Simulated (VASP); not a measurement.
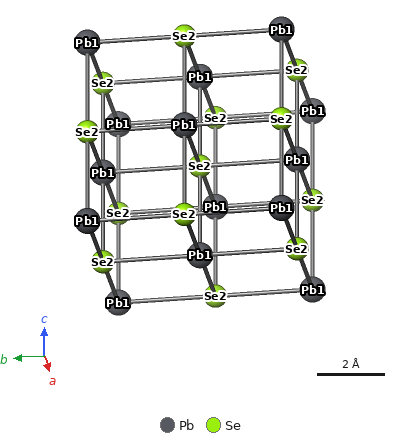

**Figure 1.** The structure as given in the input (ball-and-stick view of the cell 4 times as large as that of the calculation, set on its symmetry axes, seen at an oblique angle; atoms are numbered from 1 in the order of the input). An atom can appear more than once, as a periodic image.

## PbSe: single-point calculation

PbSe (Fm-3m, 2 atoms in the cell), computed with DFT, plane waves, PAW, settings varied from a PBE run (VASP 6.6.1).

The structure was built on a prototype by a generator. The geometry comes from this level: r2SCAN (a point of a series of strains).

INCAR
```
ENCUT = 520.000000
EDIFF = 1.00e-07
GGA = PE
PREC = Accurate
IBRION = -1
ISIF = 2
NBANDS = 17
NSW = 0
LASPH = .TRUE.
LCHARG = .FALSE.
LWAVE = .FALSE.
LREAL = .FALSE.
ISPIN = 2
MAGMOM = 2 2
ISMEAR = 1
SIGMA = 0.01
NELM = 98
```

KPOINTS
```
KPOINTS created by Atomic Simulation Environment
0
Monkhorst-Pack
8 8 8
0 0 0
```

POSCAR
```
Pb Se
 1.0000000000000000
     0.0000000000000000    2.9589767269000000    2.9589767269000000
     2.9589767269000000    0.0000000000000000    2.9589767269000000
     2.9589767269000000    2.9589767269000000    0.0000000000000000
 Pb  Se
   1   1
Cartesian
  0.0000000000000000  0.0000000000000000  0.0000000000000000
  2.9589767269000000  2.9589767269000000  2.9589767269000000
```

Run as:
```bash
mpirun -np 1 vasp_std
```

OSZICAR
```
N       E                     dE             d eps       ncg     rms          rms(c)
DAV:   1     0.158906392024E+03    0.15891E+03   -0.95878E+03  4129   0.124E+03
DAV:   2     0.441028498542E+01   -0.15450E+03   -0.14911E+03  4309   0.316E+02
DAV:   3    -0.668309169035E+01   -0.11093E+02   -0.10949E+02  5178   0.898E+01
DAV:   4    -0.693939139114E+01   -0.25630E+00   -0.25604E+00  5069   0.147E+01
DAV:   5    -0.694787141345E+01   -0.84800E-02   -0.84796E-02  5800   0.264E+00    0.102E+01
DAV:   6    -0.793149703310E+01   -0.98363E+00   -0.77875E-01  5630   0.602E+00    0.369E+00
DAV:   7    -0.797866606076E+01   -0.47169E-01   -0.13251E-01  4469   0.241E+00    0.144E+00
DAV:   8    -0.797867464416E+01   -0.85834E-05   -0.16456E-02  4951   0.804E-01    0.733E-01
DAV:   9    -0.797896566011E+01   -0.29102E-03   -0.21441E-03  5303   0.406E-01    0.329E-01
DAV:  10    -0.797870671581E+01    0.25894E-03   -0.73628E-04  4906   0.268E-01    0.709E-02
DAV:  11    -0.797875239895E+01   -0.45683E-04   -0.81888E-05  5008   0.108E-01    0.432E-02
DAV:  12    -0.797877821144E+01   -0.25812E-04   -0.37780E-05  4858   0.596E-02    0.156E-02
DAV:  13    -0.797878282625E+01   -0.46148E-05   -0.73012E-06  4934   0.226E-02    0.461E-03
DAV:  14    -0.797878298653E+01   -0.16028E-06   -0.16338E-06  5392   0.147E-02    0.224E-03
DAV:  15    -0.797878298637E+01    0.16553E-09   -0.26418E-07  4461   0.441E-03
   1 F= -.79787830E+01 E0= -.79787837E+01  d E =0.226481E-05  mag=    -0.0000
```

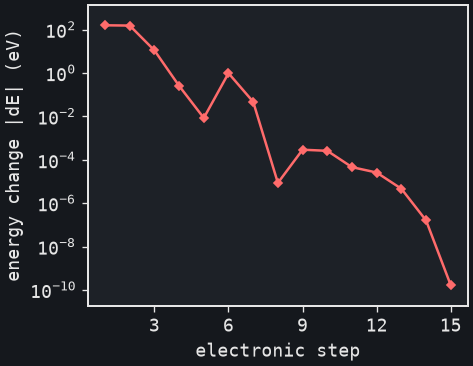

**Figure 2.** Convergence of the self-consistent field: energy change |dE| against the electronic step. It takes 15 electronic steps. The density is held fixed in the first few steps, and dE rises again when its update begins.

Parts of OUTCAR
```
k-points           NKPTS =     60   k-points in BZ     NKDIM =     60   number of bands    NBANDS=     17

   NELECT =      20.0000    total number of electrons

   dimension x,y,z NGX =    32 NGY =   32 NGZ =   32
   dimension x,y,z NGXF=    64 NGYF=   64 NGZF=   64

  energy-cutoff  :      520.00
  volume of cell :       51.81
      direct lattice vectors                 reciprocal lattice vectors
     0.000000000  2.958976727  2.958976727    -0.168977334  0.168977334  0.168977334
     2.958976727  0.000000000  2.958976727     0.168977334 -0.168977334  0.168977334
     2.958976727  2.958976727  0.000000000     0.168977334  0.168977334 -0.168977334

 k-points in reciprocal lattice and weights: KPOINTS created by Atomic Simulation Env
   0.06250000  0.06250000  0.06250000       0.004
   0.18750000  0.06250000  0.06250000       0.012
   0.31250000  0.06250000  0.06250000       0.012
   0.43750000  0.06250000  0.06250000       0.012
  -0.43750000  0.06250000  0.06250000       0.012
  -0.31250000  0.06250000  0.06250000       0.012
  -0.18750000  0.06250000  0.06250000       0.012
  -0.06250000  0.06250000  0.06250000       0.012
   0.18750000  0.18750000  0.06250000       0.012
   0.31250000  0.18750000  0.06250000       0.023
   0.43750000  0.18750000  0.06250000       0.023
  -0.43750000  0.18750000  0.06250000       0.023
  -0.31250000  0.18750000  0.06250000       0.023
  -0.18750000  0.18750000  0.06250000       0.023
  -0.06250000  0.18750000  0.06250000       0.023
   0.31250000  0.31250000  0.06250000       0.012
   0.43750000  0.31250000  0.06250000       0.023
  -0.43750000  0.31250000  0.06250000       0.023
  -0.31250000  0.31250000  0.06250000       0.023
  -0.18750000  0.31250000  0.06250000       0.023
  -0.06250000  0.31250000  0.06250000       0.023
   0.43750000  0.43750000  0.06250000       0.012
  -0.43750000  0.43750000  0.06250000       0.023
  -0.31250000  0.43750000  0.06250000       0.023
  -0.18750000  0.43750000  0.06250000       0.023
  -0.06250000  0.43750000  0.06250000       0.023
  -0.43750000 -0.43750000  0.06250000       0.012
  -0.31250000 -0.43750000  0.06250000       0.023
  -0.18750000 -0.43750000  0.06250000       0.023
  -0.31250000 -0.31250000  0.06250000       0.012
  -0.18750000 -0.31250000  0.06250000       0.023
  -0.18750000 -0.18750000  0.06250000       0.012
   0.18750000  0.18750000  0.18750000       0.004
   0.31250000  0.18750000  0.18750000       0.012
   0.43750000  0.18750000  0.18750000       0.012
  -0.43750000  0.18750000  0.18750000       0.012
  -0.31250000  0.18750000  0.18750000       0.012
  -0.18750000  0.18750000  0.18750000       0.012
   0.31250000  0.31250000  0.18750000       0.012
   0.43750000  0.31250000  0.18750000       0.023
  -0.43750000  0.31250000  0.18750000       0.023
  -0.31250000  0.31250000  0.18750000       0.023
  -0.18750000  0.31250000  0.18750000       0.023
   0.43750000  0.43750000  0.18750000       0.012
  -0.43750000  0.43750000  0.18750000       0.023
  -0.31250000  0.43750000  0.18750000       0.023
  -0.18750000  0.43750000  0.18750000       0.023
  -0.43750000 -0.43750000  0.18750000       0.012
  -0.31250000 -0.43750000  0.18750000       0.023
  -0.31250000 -0.31250000  0.18750000       0.012
   0.31250000  0.31250000  0.31250000       0.004
   0.43750000  0.31250000  0.31250000       0.012
  -0.43750000  0.31250000  0.31250000       0.012
  -0.31250000  0.31250000  0.31250000       0.012
   0.43750000  0.43750000  0.31250000       0.012
  -0.43750000  0.43750000  0.31250000       0.023
  -0.31250000  0.43750000  0.31250000       0.023
  -0.43750000 -0.43750000  0.31250000       0.012
   0.43750000  0.43750000  0.43750000       0.004
  -0.43750000  0.43750000  0.43750000       0.012

 E-fermi :   6.1474

 k-point     1 :       0.0625    0.0625    0.0625
  band No.  band energies     occupation
      1     -10.6502      1.00000
      2     -10.6502      1.00000
      3     -10.6470      1.00000
      4     -10.6455      1.00000
      5     -10.6455      1.00000
      6      -8.0884      1.00000
      7       0.1117      1.00000
      8       4.0419      1.00000
      9       4.0419      1.00000
     10       4.1515      1.00000
     11      10.9106      0.00000
     12      11.0734      0.00000
     13      11.0734      0.00000
     14      12.6189      0.00000
     15      12.7837      0.00000
     16      12.7837      0.00000
     17      14.6496      0.00000

 k-point     2 :       0.1875    0.0625    0.0625
  band No.  band energies     occupation
      1     -10.6589      1.00000
      2     -10.6556      1.00000
      3     -10.6469      1.00000
      4     -10.6398      1.00000
      5     -10.6338      1.00000
      6      -7.9015      1.00000
      7      -0.5514      1.00000
      8       3.7879      1.00000
      9       4.2573      1.00000
     10       4.7817      1.00000
     11       9.4738      0.00000
     12       9.9087      0.00000
     13      10.6776      0.00000
     14      12.6083      0.00000
     15      12.9603      0.00000
     16      13.6571      0.00000
     17      15.8614      0.00000

 k-point     3 :       0.3125    0.0625    0.0625
  band No.  band energies     occupation
      1     -10.6731      1.00000
      2     -10.6709      1.00000
      3     -10.6454      1.00000
      4     -10.6231      1.00000
      5     -10.6166      1.00000
      6      -7.4754      1.00000
      7      -1.6728      1.00000
      8       3.7604      1.00000
      9       4.4749      1.00000
     10       5.5306      1.00000
     11       7.9603      0.00000
     12       8.6888      0.00000
     13       9.7332      0.00000
     14      12.8684      0.00000
     15      13.8076      0.00000
     16      14.8270      0.00000
     17      17.7383      0.00000

 k-point     4 :       0.4375    0.0625    0.0625
  band No.  band energies     occupation
      1     -10.6867      1.00000
      2     -10.6841      1.00000
      3     -10.6447      1.00000
      4     -10.6057      1.00000
      5     -10.6033      1.00000
      6      -6.9706      1.00000
      7      -2.6763      1.00000
      8       3.9348      1.00000
      9       4.5545      1.00000
     10       6.0569      1.00000
     11       6.9136      0.00000
     12       7.9929      0.00000
     13       8.8685      0.00000
     14      13.9593      0.00000
     15      15.1631      0.00000
     16      16.2692      0.00000
     17      17.6360      0.00000

 k-point     5 :      -0.4375    0.0625    0.0625
  band No.  band energies     occupation
      1     -10.6939      1.00000
      2     -10.6852      1.00000
      3     -10.6446      1.00000
      4     -10.6016      1.00000
      5     -10.5979      1.00000
      6      -6.7781      1.00000
      7      -3.0019      1.00000
      8       4.1910      1.00000
      9       4.3828      1.00000
     10       6.0051      1.00000
     11       6.7969      0.00000
     12       8.0561      0.00000
     13       8.4050      0.00000
     14      14.7138      0.00000
     15      16.3903      0.00000
     16      16.4978      0.00000
     17      16.7397      0.00000

 [... the levels of 54 k-points are left out ...]

 k-point    60 :      -0.4375    0.4375    0.4375
  band No.  band energies     occupation
      1     -10.7085      1.00000
      2     -10.6806      1.00000
      3     -10.6408      1.00000
      4     -10.6065      1.00000
      5     -10.5989      1.00000
      6      -6.7009      1.00000
      7      -2.9020      1.00000
      8       3.3386      1.00000
      9       4.2434      1.00000
     10       5.4695      1.00000
     11       7.3418      0.00000
     12       8.2974      0.00000
     13       9.5216      0.00000
     14      14.4531      0.00000
     15      15.7617      0.00000
     16      15.9192      0.00000
     17      17.5462      0.00000

  Total        3.1041889      3.1041889      3.1041889      0.0000000      0.0000000     -0.0000000
  in kB       95.9851560     95.9851560     95.9851560      0.0000000      0.0000000     -0.0000000
  external PRESSURE =      95.9851560 kB  Pullay stress =       0.0000000 kB

 POSITION                                       TOTAL-FORCE (eV/Angst)
 -----------------------------------------------------------------------------------
      0.00000      0.00000      0.00000         0.000000     -0.000000     -0.000000
      2.95898      2.95898      2.95898        -0.000000      0.000000      0.000000
 -----------------------------------------------------------------------------------
    total drift:                                0.000000     -0.000000     -0.000000

  FREE ENERGIE OF THE ION-ELECTRON SYSTEM (eV)
  ---------------------------------------------------
  free  energy   TOTEN  =        -7.9787829864 eV

  energy  without entropy=       -7.9787852512  energy(sigma->0) =       -7.97878374
```

Results in brief

| quantity | value |
| --- | --- |
| outcome | converged |
| space group (tolerance 0.01 Å) | Fm-3m (225) |
| electrons treated | 20 |
| free energy | −7.9788 eV |
| Fermi energy | 6.147 eV |
| pressure | 9.60 GPa |
| largest force (length of the vector) | under 0.001 eV/Å |
| hardware | 1 CPU thread, shared host |
| wall time | 70 s |
| peak memory | 0.25 GiB |

Remarks

Settings chosen away from the usual ones: ISPIN = 2; MAGMOM = 2 2; ISMEAR = 1; SIGMA = 0.01; NELM = 98. Spin–orbit coupling is left out, which matters for Pb. The cell is under a pressure of 9.6 GPa at this level, so it is not at its equilibrium volume.

Hardware: one MPI rank of Intel Xeon Platinum 8488C. The machine was shared with other jobs.
